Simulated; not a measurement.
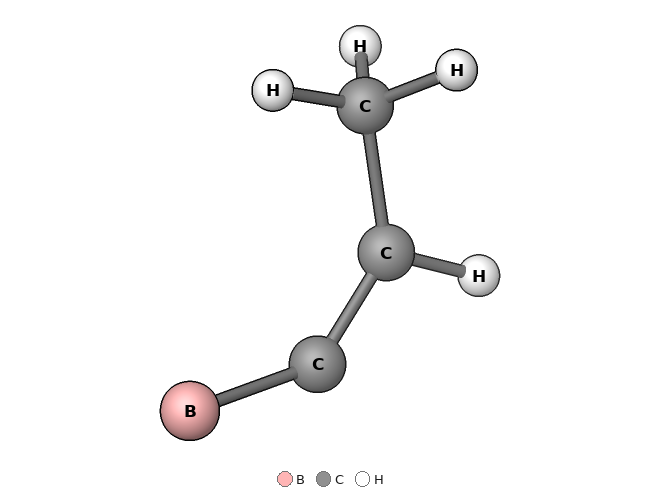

The species has charge +1 and is a spin singlet. The computed structure is the end point of a PBE0-D4/def2-TZVP optimisation. No frequency run is at hand to confirm it as a minimum. Level of theory: RKS PBE0-D4/def2-TZVPP.

Predict the main results.

The species is C₃H₄B⁺.
- HOMO energy (Kohn–Sham orbital): −13.75 eV
- LUMO energy (Kohn–Sham orbital): −11.17 eV
- HOMO–LUMO gap: 2.58 eV
- dispersion correction: −9.1 kJ/mol

Run time: the PBE0-D4/def2-TZVPP run behind this (8 atoms in its input) took 2.2 s (wall time) on 2 threads of Arm Neoverse V1. The host was shared, so the time is rough. The program was a development build.
